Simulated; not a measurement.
```xyz
8

Si   -0.4387   -0.7247   -0.6481
O     1.1884    1.0755    0.8447
Cl   -1.3393   -2.1109   -1.8705
Cl   -1.9164    0.1140    0.5065
H     0.1448    0.2941   -1.5337
H     1.0504    0.8710    1.7734
H     0.5012   -1.4695    0.2031
H     0.8096    1.9504    0.7245
```

The product side of a reaction path; geometry: PBE0-D4/def2-TZVP.

Method: RKS PBE0-D4/def2-TZVPP.

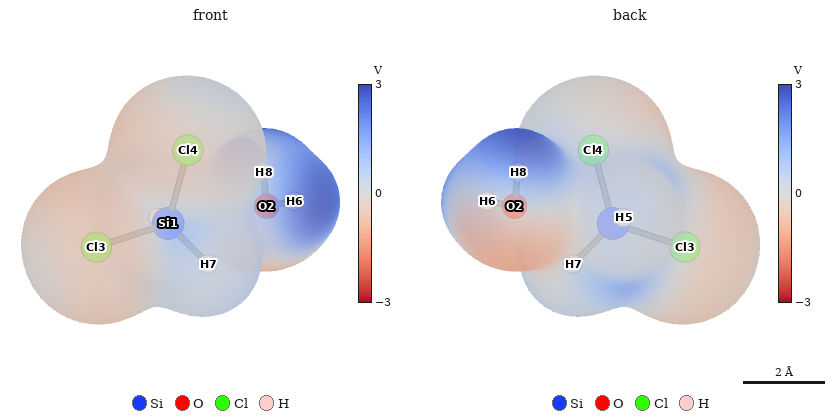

Cl2H2Si···H2O. The electrostatic potential painted on the density surface at 0.002 e/bohr³, seen from the front and from behind; red is negative and blue positive.

**Which sites attract a positive test charge, and which a negative one?**

A positive charge is drawn to the negative regions and a negative charge to the positive ones. The most negative region (about −1.1 V) lies over O2, the most positive (about +2.7 V) over H6 and H8. O2 is a likely acceptor of a hydrogen bond.

Time and hardware: the PBE0-D4/def2-TZVPP run behind this (8 atoms in its input) took 2.2 s of wall time on 4 threads of Arm Neoverse V2. The host was shared, so the time is rough. The program was a development build.
